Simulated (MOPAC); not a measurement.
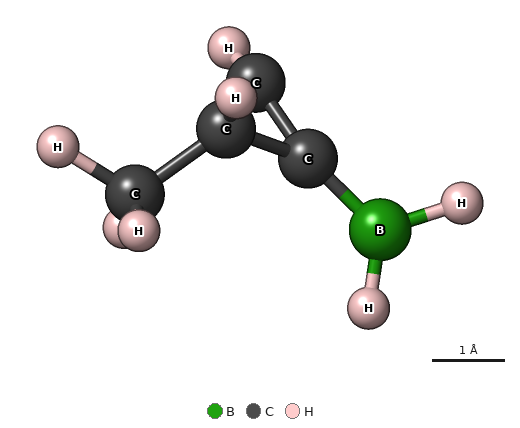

Figure 1. The input geometry (ball-and-stick view, seen at a tilt). Bond lengths as drawn: B–C 1.41 Å, B–H 1.11 to 1.20 Å, C–C 1.38 to 1.59 Å and C–H 0.93 to 1.28 Å.

**Geometry relaxation of C4H7B (part 1 of 2)**

C4H7B, SMILES BC1=CC1C, computed with PM3, closed shell, COSMO solvent water (MOPAC 23.2.5).

The atoms were displaced at random from an optimised geometry.

**The input (run.mop)**
```
PM3 PRECISE LBFGS GNORM=0.01 CYCLES=300 EPS=78.4 AUX(PRECISION=6) T=10M THREADS=1
C4H7B
BC1=CC1C
B -1.860057 1 0.938680 1 0.044181 1
C -0.846833 1 0.062350 1 0.489012 1
C -0.354162 1 -1.121308 1 1.011641 1
C 0.652964 1 0.017448 1 0.529361 1
C 1.424587 1 -0.198962 1 -0.814823 1
H -1.989453 1 1.313445 1 -0.987712 1
H -2.693239 1 1.273110 1 0.842444 1
H -0.376311 1 -2.041582 1 1.152021 1
H 1.160438 1 0.567542 1 1.126685 1
H 2.548909 1 -0.796006 1 -0.643173 1
H 0.909659 1 -0.748592 1 -1.445007 1
H 1.731692 1 0.634741 1 -1.093345 1
```

Launch command:
```bash
mopac run.mop
```

**Output**
```
MOPAC v23.2.5
PM3 CALCULATION RESULTS

 *  PM3        - The PM3 Hamiltonian to be used
 *  EPS=78.4   - USE COSMO IMPLICIT SOLVATION MODEL
 *  PRECISE    - TIGHTER CRITERIA TO BE USED
 *  LBFGS      - USE THE LBFGS GEOMETRY OPTIMIZER
 *  THREADS=1  - MULTI-THREADING NOT USED
 *  CYCLES=    - DO A MAXIMUM OF 300 STEPS
 *  GNORM      - EXIT WHEN GRADIENT NORM DROPS BELOW 0.010
 *  AUX        - OUTPUT AUXILIARY INFORMATION
PM3 PRECISE LBFGS GNORM=0.01 CYCLES=300 EPS=78.4 AUX(PRECISION=6) T=10M THREADS=1
 C4H7B
 BC1=CC1C
   ATOM   CHEMICAL          X               Y               Z
  NUMBER   SYMBOL      (ANGSTROMS)     (ANGSTROMS)     (ANGSTROMS)

     1       B         -1.86005700  *   0.93868000  *   0.04418100  *
     2       C         -0.84683300  *   0.06235000  *   0.48901200  *
     3       C         -0.35416200  *  -1.12130800  *   1.01164100  *
     4       C          0.65296400  *   0.01744800  *   0.52936100  *
     5       C          1.42458700  *  -0.19896200  *  -0.81482300  *
     6       H         -1.98945300  *   1.31344500  *  -0.98771200  *
     7       H         -2.69323900  *   1.27311000  *   0.84244400  *
     8       H         -0.37631100  *  -2.04158200  *   1.15202100  *
     9       H          1.16043800  *   0.56754200  *   1.12668500  *
    10       H          2.54890900  *  -0.79600600  *  -0.64317300  *
    11       H          0.90965900  *  -0.74859200  *  -1.44500700  *
    12       H          1.73169200  *   0.63474100  *  -1.09334500  *

          CARTESIAN COORDINATES

    NO.       ATOM           X           Y           Z

     1         B         -1.8601      0.9387      0.0442
     2         C         -0.8468      0.0624      0.4890
     3         C         -0.3542     -1.1213      1.0116
     4         C          0.6530      0.0174      0.5294
     5         C          1.4246     -0.1990     -0.8148
     6         H         -1.9895      1.3134     -0.9877
     7         H         -2.6932      1.2731      0.8424
     8         H         -0.3763     -2.0416      1.1520
     9         H          1.1604      0.5675      1.1267
    10         H          2.5489     -0.7960     -0.6432
    11         H          0.9097     -0.7486     -1.4450
    12         H          1.7317      0.6347     -1.0933

           Empirical Formula: C4 H7 B  =    12 atoms

      MOLECULAR POINT GROUP   :   C1

      RHF CALCULATION, NO. OF DOUBLY OCCUPIED LEVELS = 13

          Geometry optimization using L-BFGS
 CYCLE:     1 TIME:   0.012 TIME LEFT: 10.00M  GRAD.:   548.854 HEAT:  144.0842
 CYCLE:     2 TIME:   0.004 TIME LEFT: 10.00M  GRAD.:   530.815 HEAT:  141.1205
 CYCLE:     3 TIME:   0.008 TIME LEFT: 10.00M  GRAD.:   112.055 HEAT:  88.56950
 CYCLE:     4 TIME:   0.008 TIME LEFT: 10.00M  GRAD.:   530.830 HEAT:  141.1196
 CYCLE:     5 TIME:   0.008 TIME LEFT: 10.00M  GRAD.:   112.074 HEAT:  88.56977
 CYCLE:     6 TIME:   0.008 TIME LEFT: 10.00M  GRAD.:    53.733 HEAT:  84.73107
 CYCLE:     7 TIME:   0.004 TIME LEFT: 10.00M  GRAD.:    43.562 HEAT:  83.24111
 CYCLE:     8 TIME:   0.008 TIME LEFT: 10.00M  GRAD.:    31.581 HEAT:  82.22656
 CYCLE:     9 TIME:   0.008 TIME LEFT: 10.00M  GRAD.:    21.384 HEAT:  81.48518
 CYCLE:    10 TIME:   0.008 TIME LEFT: 10.00M  GRAD.:    20.009 HEAT:  81.06545
[... 111 lines of further cycles ...]
 CYCLE:   122 TIME:   0.008 TIME LEFT:  9.99M  GRAD.:    40.818 HEAT:  80.61921
 CYCLE:   123 TIME:   0.008 TIME LEFT:  9.99M  GRAD.:    82.606 HEAT:  82.07340
 CYCLE:   124 TIME:   0.004 TIME LEFT:  9.99M  GRAD.:    58.527 HEAT:  81.21987
 CYCLE:   125 TIME:   0.012 TIME LEFT:  9.99M  GRAD.:    83.217 HEAT:  81.44728
 CYCLE:   126 TIME:   0.004 TIME LEFT:  9.99M  GRAD.:   258.296 HEAT:  91.34895
 CYCLE:   127 TIME:   0.008 TIME LEFT:  9.99M  GRAD.:   330.919 HEAT:  96.00772
 CYCLE:   128 TIME:   0.008 TIME LEFT:  9.98M  GRAD.:   245.108 HEAT:  106.6871
 CYCLE:   129 TIME:   0.008 TIME LEFT:  9.98M  GRAD.:   243.169 HEAT:  93.67959
 CYCLE:   130 TIME:   0.008 TIME LEFT:  9.98M  GRAD.:   397.657 HEAT:  123.8333
 CYCLE:   131 TIME:   0.008 TIME LEFT:  9.98M  GRAD.:  1874.807 HEAT:  457.3799

           HEAT OF FORMATION IS ESSENTIALLY STATIONARY

          CURRENT BEST VALUE OF HEAT OF FORMATION =     80.100139

 PM3 PRECISE LBFGS GNORM=0.01 CYCLES=300 EPS=78.4 AUX(PRECISION=6) T=10M THREADS=1
 C4H7B
 BC1=CC1C
  B    -1.92572126 +1   0.95398890 +1   0.10032673 +1
  C    -0.78059372 +1   0.14550189 +1   0.46231631 +1
  C    -0.28777791 +1  -0.98915038 +1   0.95255670 +1
  C     0.71454861 +1  -0.02004291 +1   0.45999456 +1
  C     1.47464993 +1  -0.28766274 +1  -0.80113707 +1
  H    -1.85521728 +1   1.78347028 +1  -0.67811481 +1
  H    -2.94298713 +1   0.79160263 +1   0.58887051 +1
  H    -0.44253633 +1  -1.98255821 +1   1.34134374 +1
  H     1.30314265 +1   0.56799029 +1   1.19162276 +1
  H     2.39184589 +1  -0.85316386 +1  -0.59140733 +1
  H     0.89157010 +1  -0.86323179 +1  -1.53198543 +1
  H     1.76727045 +1   0.65412189 +1  -1.28310167 +1

 -------------------------------------------------------------------------------
 PM3 PRECISE LBFGS GNORM=0.01 CYCLES=300 EPS=78.4 AUX(PRECISION=6) T=10M THREADS=1
 C4H7B
 BC1=CC1C

     HERBERTS TEST WAS SATISFIED IN BFGS
     SCF FIELD WAS ACHIEVED

                              PM3 CALCULATION

          FINAL HEAT OF FORMATION =         80.10014 KCAL/MOL =     335.13898 KJ/MOL
          VAN DER WAALS AREA      =        122.17 SQUARE ANGSTROMS

          DIELECTRIC ENERGY       =         -0.13501 EV
          COSMO AREA              =        122.17 SQUARE ANGSTROMS
          COSMO VOLUME            =        108.20 CUBIC ANGSTROMS

          GRADIENT NORM           =          0.61313          =       0.17700 PER ATOM
          IONIZATION POTENTIAL    =         10.471983 EV
          HOMO LUMO ENERGIES (EV) =        -10.472 -1.017
          NO. OF FILLED LEVELS    =         13
          MOLECULAR WEIGHT        =         65.9093         POINT GROUP:  C1

          MOLECULAR DIMENSIONS (Angstroms)

            Atom       Atom       Distance
            H    10    H     7     5.70603
            H     8    H     6     4.03760
            H     9    H    11     3.01207

          SCF CALCULATIONS        =        134

          WALL-CLOCK TIME         =      0.945 SECONDS
          COMPUTATION TIME        =      0.945 SECONDS

   ATOM   CHEMICAL          X               Y               Z
  NUMBER   SYMBOL      (ANGSTROMS)     (ANGSTROMS)     (ANGSTROMS)

     1       B         -1.92572126  *   0.95398890  *   0.10032673  *
     2       C         -0.78059372  *   0.14550189  *   0.46231631  *
     3       C         -0.28777791  *  -0.98915038  *   0.95255670  *
     4       C          0.71454861  *  -0.02004291  *   0.45999456  *
     5       C          1.47464993  *  -0.28766274  *  -0.80113707  *
     6       H         -1.85521728  *   1.78347028  *  -0.67811481  *
     7       H         -2.94298713  *   0.79160263  *   0.58887051  *
     8       H         -0.44253633  *  -1.98255821  *   1.34134374  *
     9       H          1.30314265  *   0.56799029  *   1.19162276  *
    10       H          2.39184589  *  -0.85316386  *  -0.59140733  *
    11       H          0.89157010  *  -0.86323179  *  -1.53198543  *
    12       H          1.76727045  *   0.65412189  *  -1.28310167  *

                             CARTESIAN COORDINATES

   1    B       -1.925721261     0.953988898     0.100326731
   2    C       -0.780593719     0.145501894     0.462316311
   3    C       -0.287777911    -0.989150378     0.952556697
   4    C        0.714548609    -0.020042910     0.459994555
   5    C        1.474649926    -0.287662743    -0.801137065
   6    H       -1.855217280     1.783470283    -0.678114810
   7    H       -2.942987130     0.791602631     0.588870508
   8    H       -0.442536328    -1.982558211     1.341343741
   9    H        1.303142652     0.567990289     1.191622759
  10    H        2.391845895    -0.853163856    -0.591407328
  11    H        0.891570104    -0.863231790    -1.531985433
  12    H        1.767270445     0.654121893    -1.283101668

           Empirical Formula: C4 H7 B  =    12 atoms

      MOLECULAR POINT GROUP   :   C1

                  EIGENVALUES
 -38.96998 -29.14060 -24.52645 -20.49158 -18.67945 -16.36399 -15.50892 -14.63516
 -14.09137 -13.25687 -12.03107 -11.01921 -10.47198  -1.01700   1.84703   2.41322
   2.76322   3.24945   3.74912   4.07221   4.20280   4.33375   4.48451   4.67370
   4.75389   5.00134   5.46333

              NET ATOMIC CHARGES AND DIPOLE CONTRIBUTIONS

  ATOM NO.   TYPE          CHARGE      No. of ELECS.   s-Pop       p-Pop
    1          B          -0.073621        3.0736     1.01968     2.05394
    2          C          -0.251128        4.2511     1.18993     3.06120
    3          C           0.060300        3.9397     1.22897     2.71073
    4          C          -0.086492        4.0865     1.16569     2.92080
    5          C          -0.104418        4.1044     1.13384     2.97058
    6          H           0.024398        0.9756     0.97560
    7          H           0.020137        0.9799     0.97986
    8          H           0.174667        0.8253     0.82533
    9          H           0.096417        0.9036     0.90358
   10          H           0.047545        0.9525     0.95246
   11          H           0.044973        0.9550     0.95503
   12          H           0.047223        0.9528     0.95278
 DIPOLE           X         Y         Z       TOTAL
 POINT-CHG.     1.373    -1.994     0.791     2.547
 HYBRID         0.251    -0.312    -0.052     0.404
 SUM            1.623    -2.307     0.739     2.916

          ATOMIC ORBITAL ELECTRON POPULATIONS

     Atom    s        px        py        pz
    1  B   1.01968   0.86090   0.61366   0.57938
    2  C   1.18993   0.99550   1.03863   1.02707
    3  C   1.22897   1.01115   0.94546   0.75412
    4  C   1.16569   0.89791   1.02612   0.99677
    5  C   1.13384   0.99764   1.01316   0.95978
    6  H   0.97560
    7  H   0.97986
    8  H   0.82533
    9  H   0.90358
   10  H   0.95246
   11  H   0.95503
   12  H   0.95278

 *                    *
 * JOB ENDED NORMALLY *
 *                    *

 TOTAL JOB TIME:             0.95 SECONDS

 == MOPAC DONE ==
```

**Trajectory as extended XYZ (Å, eV, eV/Å), 18 of the 131 frames kept, from step=0 to step=130**
```
12
Properties=species:S:1:pos:R:3:forces:R:3 step=0 energy=6.24808
B    -1.8601    0.9387    0.0442   -2.0203   0.5473   1.3062
C    -0.8468    0.0624    0.4890    2.2078  -3.7986   1.7361
C    -0.3542   -1.1213    1.0116    1.2102  12.2820  -3.7831
C     0.6530    0.0174    0.5294   -3.7636  -6.1883  -4.8148
C     1.4246   -0.1990   -0.8148    2.3413  -5.5658   7.6997
H    -1.9895    1.3134   -0.9877    0.0528   0.3928  -0.7789
H    -2.6932    1.2731    0.8424    0.6723  -0.1803  -0.7747
H    -0.3763   -2.0416    1.1520   -0.4754  -7.0414   1.4114
H     1.1604    0.5675    1.1267    3.1841   3.6011   4.3229
H     2.5489   -0.7960   -0.6432   -3.1878   1.2518  -0.1278
H     0.9097   -0.7486   -1.4450   -2.5338  -2.6887  -3.3035
H     1.7317    0.6347   -1.0933    2.3124   7.3880  -2.8935
12
Properties=species:S:1:pos:R:3:forces:R:3 step=8 energy=3.53353
B    -1.9216    0.9393    0.0708    0.3171  -0.1831   0.0408
C    -0.8373    0.0567    0.4779    0.3093  -0.2337   0.0117
C    -0.2905   -1.0621    0.9443   -0.0410   0.0165  -0.2022
C     0.6901   -0.0612    0.4999   -0.2761   0.3244  -0.0370
C     1.4781   -0.2493   -0.7603   -0.1347   0.1422   0.1435
H    -1.9842    1.3286   -1.0034   -0.0177  -0.0106   0.1021
H    -2.6972    1.2840    0.8297   -0.1022   0.0182  -0.0214
H    -0.4007   -2.1090    1.2015   -0.0471   0.2597   0.0912
H     1.2012    0.6155    1.2177    0.0084  -0.2462   0.0713
H     2.4241   -0.7814   -0.6040   -0.0554  -0.1326   0.1552
H     0.8960   -0.7974   -1.5091    0.0906   0.0257  -0.1349
H     1.7501    0.7370   -1.1536   -0.0512   0.0196  -0.2200
12
Properties=species:S:1:pos:R:3:forces:R:3 step=15 energy=3.49883
B    -1.9133    0.9327    0.0785    0.0151   0.0052  -0.0694
C    -0.8283    0.0554    0.4715    0.0473   0.0940  -0.0334
C    -0.2867   -1.0629    0.9256    0.0675  -0.1719   0.0393
C     0.6851   -0.0444    0.4869   -0.1826   0.0164   0.1128
C     1.4718   -0.2250   -0.7683    0.0237  -0.2624  -0.1222
H    -1.9825    1.3337   -0.9895    0.0023   0.0051   0.0411
H    -2.7094    1.2701    0.8190   -0.0630   0.0011   0.0321
H    -0.4064   -2.0882    1.2420   -0.0060   0.1025  -0.0162
H     1.2148    0.5604    1.2488    0.0277   0.0153  -0.0090
H     2.3944   -0.7844   -0.5552   -0.0345   0.0434  -0.0543
H     0.9149   -0.7819   -1.5381    0.0637   0.0314   0.0763
H     1.7537    0.7353   -1.2099    0.0389   0.1199   0.0027
12
Properties=species:S:1:pos:R:3:forces:R:3 step=23 energy=3.49517
B    -1.9200    0.9351    0.0812    0.0184  -0.0158  -0.0078
C    -0.8229    0.0692    0.4703    0.0241   0.0450  -0.0007
C    -0.2931   -1.0549    0.9285    0.0362  -0.0374   0.0190
C     0.6865   -0.0493    0.4812   -0.0187  -0.0090   0.0400
C     1.4775   -0.2339   -0.7743   -0.0004  -0.0015  -0.0302
H    -1.9818    1.3560   -0.9765    0.0005   0.0357  -0.0195
H    -2.7394    1.2397    0.8130   -0.0196  -0.0225   0.0154
H    -0.4227   -2.0700    1.2633   -0.0197  -0.0049  -0.0147
H     1.2328    0.5442    1.2409   -0.0097   0.0322  -0.0004
H     2.4050   -0.7842   -0.5703    0.0096  -0.0111   0.0122
H     0.9285   -0.7893   -1.5454   -0.0101   0.0090  -0.0009
H     1.7578    0.7385   -1.2007   -0.0106  -0.0197  -0.0126
12
Properties=species:S:1:pos:R:3:forces:R:3 step=31 energy=3.48930
B    -1.9210    0.9371    0.0833   -0.0181   0.0078   0.0125
C    -0.7976    0.1082    0.4724    0.0025  -0.0142   0.0134
C    -0.2964   -1.0276    0.9415    0.0066   0.0521  -0.0424
C     0.7040   -0.0449    0.4798   -0.0373  -0.0006   0.0179
C     1.4814   -0.2500   -0.7816    0.0927   0.0363  -0.0194
H    -1.9571    1.4543   -0.9329    0.0161   0.0235   0.0278
H    -2.8021    1.0993    0.7906   -0.0202   0.0058  -0.0303
H    -0.4741   -2.0351    1.2785    0.0635  -0.0139  -0.0036
H     1.2672    0.5461    1.2316   -0.0267  -0.0222  -0.0280
H     2.4117   -0.7970   -0.5791   -0.0182  -0.0317   0.0010
H     0.9279   -0.8054   -1.5490   -0.0359  -0.0308   0.0321
H     1.7643    0.7158   -1.2237   -0.0250  -0.0121   0.0190
12
Properties=species:S:1:pos:R:3:forces:R:3 step=38 energy=3.48274
B    -1.9285    0.9477    0.0928    0.0832  -0.0584  -0.0121
C    -0.7826    0.1449    0.4728   -0.0948   0.0351  -0.0348
C    -0.2928   -0.9990    0.9358    0.0186  -0.0516   0.0631
C     0.7144   -0.0246    0.4729    0.0258  -0.0069   0.0452
C     1.4857   -0.2672   -0.7851   -0.0491  -0.0131  -0.0142
H    -1.9178    1.5826   -0.8526   -0.0104   0.0607   0.0022
H    -2.8724    0.9537    0.7295   -0.0567   0.0277   0.0031
H    -0.4631   -2.0072    1.2742    0.0202  -0.0211   0.0070
H     1.2891    0.5552    1.2213    0.0129   0.0154   0.0036
H     2.4048   -0.8311   -0.5791   -0.0025   0.0250  -0.0012
H     0.9034   -0.8386   -1.5189    0.0261  -0.0010  -0.0474
H     1.7680    0.6845   -1.2524    0.0267  -0.0117  -0.0146
```
